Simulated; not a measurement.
# Where the states of liquid 1,4-dioxane at 300 K lie

Liquid 1,4-dioxane at 300 K. The cell, 140 atoms, is a snapshot of molecular dynamics with a classical force field. Calculated with the PBE functional (a plane-wave cutoff of 420 eV and the Γ point alone). The curves show what each element contributes.

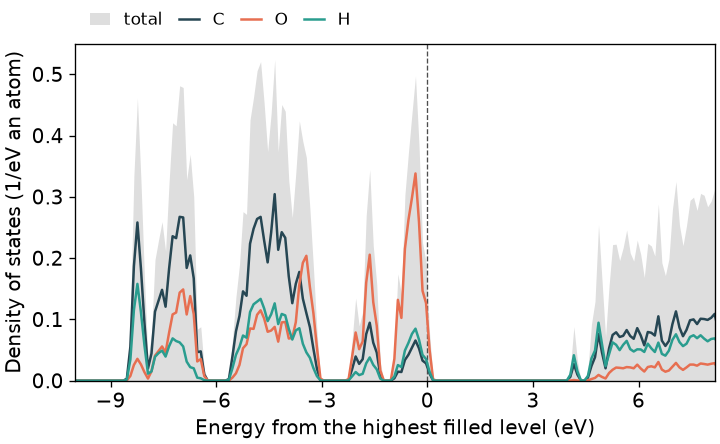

Filled and empty levels are 4.2 eV apart. Only the Γ point was run; other k-points may narrow this a little. The uppermost 1.5 eV of filled states are mostly O p (about 70 %), then H s (15 %) and C p (15 %). In the first eV above the gap, H s has the largest share (about 40 %). The coloured curves come from projections on atomic orbitals, which miss part of the empty states. PBE as a rule gives too small a gap. Another cell of the same composition would give somewhat different levels, above all at the edges of the gap, where single levels can stand apart from the rest.

The run (SCF and DOS, PBE+D4, H4C2O, 140 atoms, k-mesh 1×1×1, cutoff 420 eV) took 5.6 s on 8 threads of AMD EPYC 9R45 (Zen 5), shared host.
